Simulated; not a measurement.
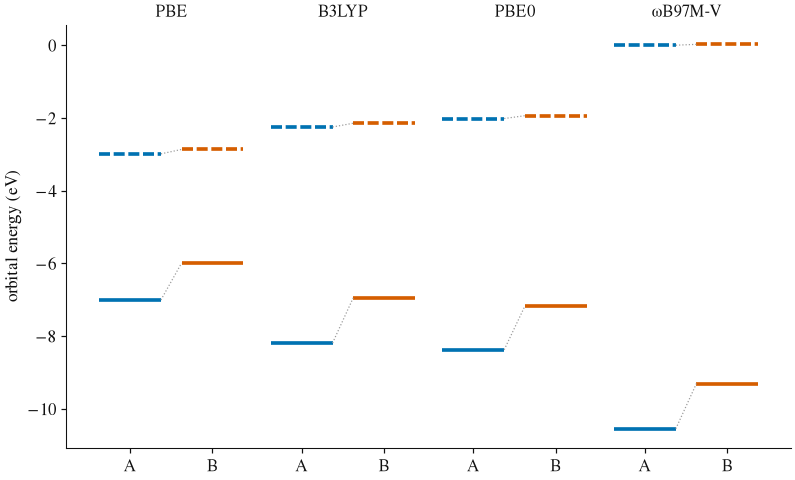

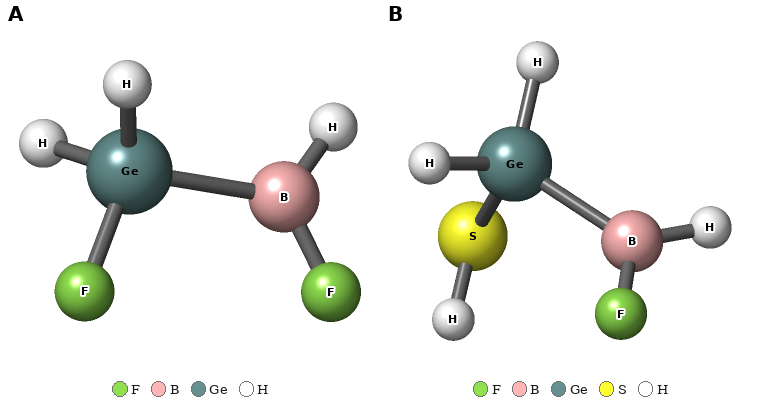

One change: A, BGeH₃F₂ (SMILES F[BH][GeH2][F]), becomes B, BGeH₄SF (SMILES F[BH][GeH2][SH]). F on Ge is replaced by SH. HOMO (solid) and LUMO (dashed) computed in def2-TZVPP at PBE0-D4/def2-TZVP geometries, both minima by their frequencies, gas phase. Empty levels above zero depend strongly on the basis.

Question: What does the change do to HOMO and LUMO?

Answer: PBE: the HOMO rises by 1.01 eV, the LUMO rises by 0.12 eV, and the separation goes from 4.02 to 3.13 eV. B3LYP: the HOMO rises by 1.24 eV, the LUMO rises by 0.10 eV, and the separation goes from 5.94 to 4.80 eV. PBE0: the HOMO rises by 1.20 eV, the LUMO rises by 0.08 eV, and the separation goes from 6.36 to 5.24 eV. ωB97M-V: the HOMO rises by 1.24 eV, the LUMO rises by 0.02 eV, and the separation goes from 10.55 to 9.33 eV.

Question: Do the functionals agree on the effect?

Answer: They agree on the direction for both levels; the HOMO shift lies between 1.01 and 1.24 eV and the LUMO shift between 0.02 and 0.12 eV, while the separations themselves differ by up to 6.5 eV between functionals.

Note: one conformer of each flexible molecule.
